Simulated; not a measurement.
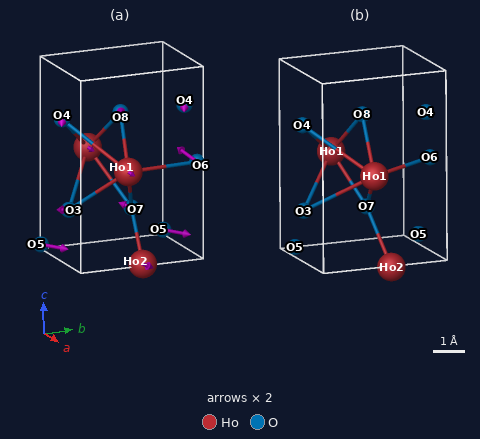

The structure of a crystal of HoO3 (a generated structure, set up in P1) (coarse preliminary run) before (left) and after (right) a relaxation, at one scale. The purple arrows give the displacements (the part carried along by the change of the cell is left out), magnified 2 times.

A ball-and-stick model of the cell of the calculation, seen slightly off an axis.

Method: DFT PBE, scalar-relativistic, plane waves, PAW; 4f electrons in the core of a trivalent norm-conserving potential. Settings: plane-wave cutoff 690 eV; k-point mesh 6 × 6 × 4; occupations gaussian; smearing width 0.2 eV; no spin polarisation; cell and atoms relaxed; force threshold 0.025 eV/Å; at most 60 steps.

Question: Summarise the run.

Answer: The run was cut off at its time limit before the relaxation converged, so the last structure is only a point on the way. The atom that moves furthest relative to the cell is O5 (0.53 Å along [2 1 0]). By element the largest moves are O 0.53 Å, Ho 0.22 Å. The volume changes by −0.1 %, with a 3.258 → 3.303 Å (+1.4 %), b 4.371 → 4.372 Å (0.0 %), c 6.517 → 6.429 Å (−1.4 %), α 90.1° → 90.7°, γ 90.0° → 87.5°. Near-neighbour distances that change, for instance: O4–O6 2.113 → 1.553 Å, O3–O5 2.203 → 1.750 Å, Ho1–O6 1.861 → 2.242 Å, Ho1–O3 2.624 → 2.935 Å. Bond angles that change, for instance: Ho1–O6–Ho1 172.9° → 144.7°, Ho2–O5–Ho2 167.6° → 144.9°, Ho1–O7–Ho2 153.5° → 169.3°. The space group stays P1 (No. 1). After 3 geometry steps the energy has fallen by 444 meV per atom. The largest force component goes from 5.4 to 1.8 eV/Å. The pressure goes from 8.56 to −1.54 GPa. The run took 9.3 min on 1 thread of Intel(R) Xeon(R) Processor @ 2.50GHz (Skylake/Cascade Lake), on a shared host, peak memory 0.65 GiB.
